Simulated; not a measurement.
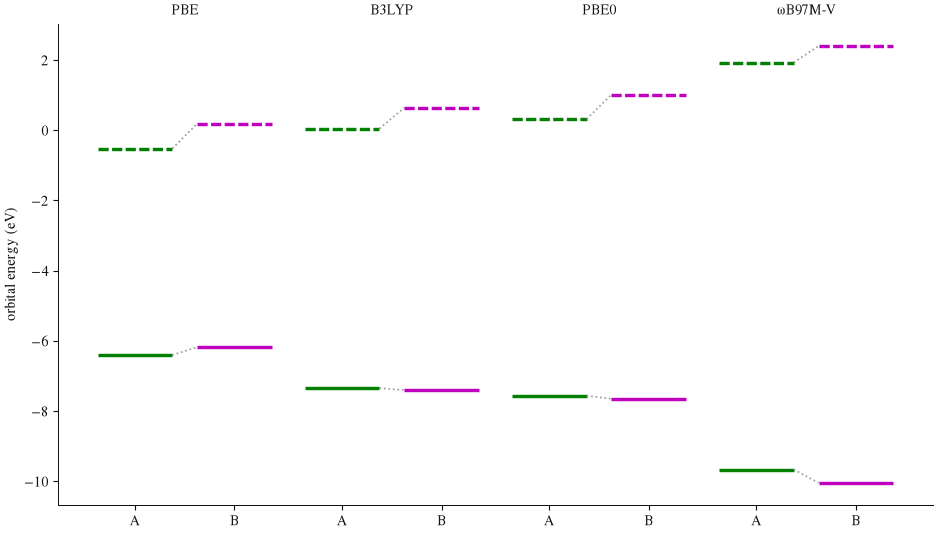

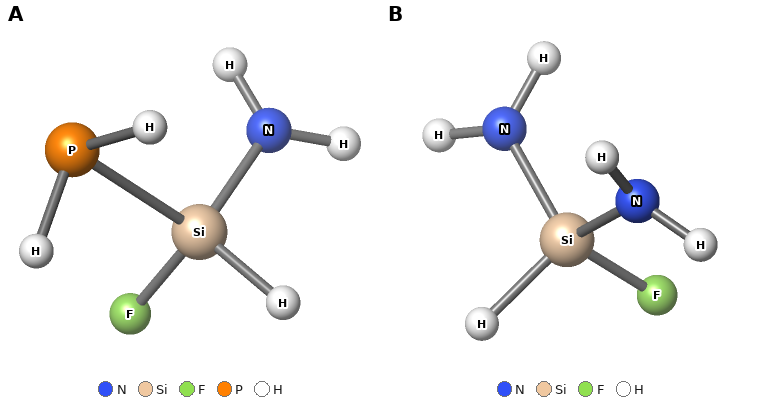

One change: A, SiPNH₅F (SMILES N[Si@H](F)P), becomes B, SiN₂H₅F (SMILES N[SiH](N)F). PH₂ on Si is replaced by NH₂. HOMO (solid) and LUMO (dashed) computed in def2-TZVPP at PBE0-D4/def2-TZVP geometries, both minima by their frequencies, gas phase. Empty levels above zero depend strongly on the basis.

Question: What does the change do to HOMO and LUMO?

Answer: PBE: the HOMO rises by 0.22 eV, the LUMO rises by 0.70 eV, and the separation goes from 5.88 to 6.36 eV. B3LYP: the HOMO falls by 0.06 eV, the LUMO rises by 0.60 eV, and the separation goes from 7.39 to 8.05 eV. PBE0: the HOMO falls by 0.09 eV, the LUMO rises by 0.70 eV, and the separation goes from 7.88 to 8.67 eV. ωB97M-V: the HOMO falls by 0.38 eV, the LUMO rises by 0.47 eV, and the separation goes from 11.59 to 12.45 eV.

Question: Do the functionals agree on the effect?

Answer: Not on every direction; the HOMO shift lies between −0.38 and 0.22 eV and the LUMO shift between 0.47 and 0.70 eV, while the separations themselves differ by up to 6.1 eV between functionals.
